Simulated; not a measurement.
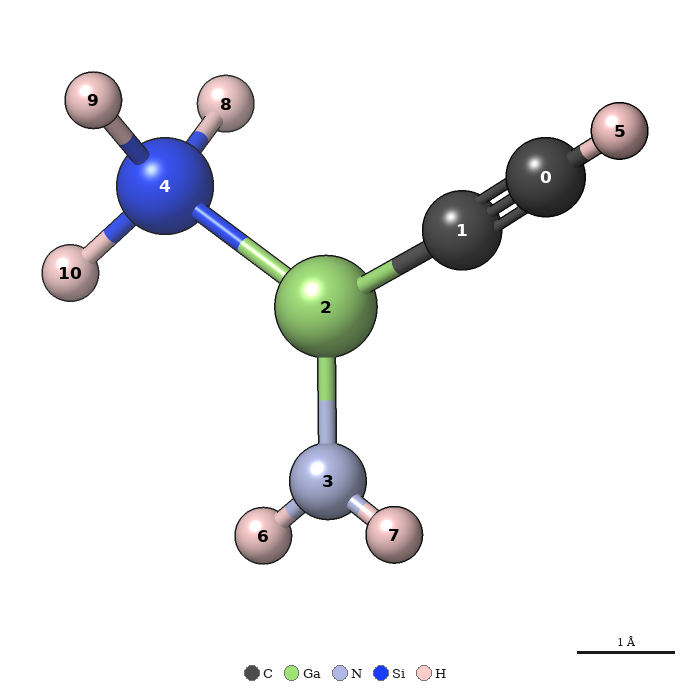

The structure as it stands in the input. Atoms are numbered from 0, in the order of the input.

Input:

```yaml
crystal:
  periodic: [false, false, false]
  atoms:
    - {symbol: C, position_ang: [0.126774, -1.984375, 2.392557]}
    - {symbol: C, position_ang: [-0.063216, -1.275163, 1.432002]}
    - {symbol: Ga, position_ang: [-0.283584, -0.106484, -0.075202]}
    - {symbol: N, position_ang: [-1.853940, -0.309810, -0.952609]}
    - {symbol: Si, position_ang: [1.344340, 1.495844, -0.783786]}
    - {symbol: H, position_ang: [0.288648, -2.612877, 3.238635]}
    - {symbol: H, position_ang: [-2.123715, 0.225749, -1.759361]}
    - {symbol: H, position_ang: [-2.558781, -0.974980, -0.682197]}
    - {symbol: H, position_ang: [2.608663, 0.815454, -1.176760]}
    - {symbol: H, position_ang: [1.657468, 2.446112, 0.318108]}
    - {symbol: H, position_ang: [0.857363, 2.280530, -1.951378]}
basis:
  gaussian: {orbitals: "6-31G*"}
magnetization: {spin_polarized: true, initial_magnetization: 0}
hamiltonian: {xc: {name: PBE}, dispersion: d3bjatm}
md: {timestep: 0.5 fs, n_steps: 30, ensemble: nvt_langevin, temperature: 1000, initial_velocities: maxwell_boltzmann, friction: 0.01, seed: 852}
```

Command:

```sh
dft run in.yaml --threads 2 --pin off --events-out ev --progress --plain --max-ram 22528MiB --backend cpu
```

What the program printed (its end):

```
mean field -63890.71183106 eV, -2347.9403531114 hartree, gradient 8.2e-6 eV, S^2 0.000000; 1 other end points of the search recorded, 0 dependent functions left out
the calculation of the forces begins
reference -63890.71188212 eV, -2347.9403549880 hartree; 35, 35 occupied and 76, 76 virtual orbitals, 1368 factors
md step    30: t =    15.00 fs  T =   433.0 K  F+E_penalty+E_count = -63890.93097413 eV  E_kin = 0.615654 eV  (34 SCF iters)
Total energy: -63890.93102519 eV, -2347.9484083474 hartree
Atom 0 at     0.168998    -1.951211     2.410813 Å, force     1.116217    -3.092303     2.542144 eV/Å
Atom 1 at    -0.097988    -1.199449     1.525585 Å, force    -0.832774     2.486556    -3.334339 eV/Å
Atom 2 at    -0.294933    -0.163312    -0.088150 Å, force     2.372712     1.010981     1.604973 eV/Å
Atom 3 at    -1.840413    -0.144839    -0.867636 Å, force    -2.781233     0.907875    -2.612440 eV/Å
Atom 4 at     1.354132     1.467877    -0.818244 Å, force     0.379033    -0.186979    -0.152749 eV/Å
Atom 5 at     0.491229    -2.826698     2.957594 Å, force    -0.171706     0.376724     0.367431 eV/Å
Atom 6 at    -2.111588     0.486286    -1.687419 Å, force     0.633627    -1.182953     1.338742 eV/Å
Atom 7 at    -2.431637    -0.968362    -0.833076 Å, force    -0.430102    -0.110318     0.053161 eV/Å
Atom 8 at     2.574837     0.596806    -1.048308 Å, force    -0.018689     0.232158    -0.054238 eV/Å
Atom 9 at     1.793520     2.613757     0.044249 Å, force    -0.079490    -0.159586     0.378378 eV/Å
Atom 10 at     1.081471     2.209678    -2.100382 Å, force    -0.187593    -0.282154    -0.131063 eV/Å
Dipole moment:    -0.291333    -0.266909    -0.229914 e Å
```

The run converged.

Run time: the run behind this (11 atoms in its input) needed 82 s on 2 threads of AMD EPYC 7R13. The host was shared, and the program was a development build.
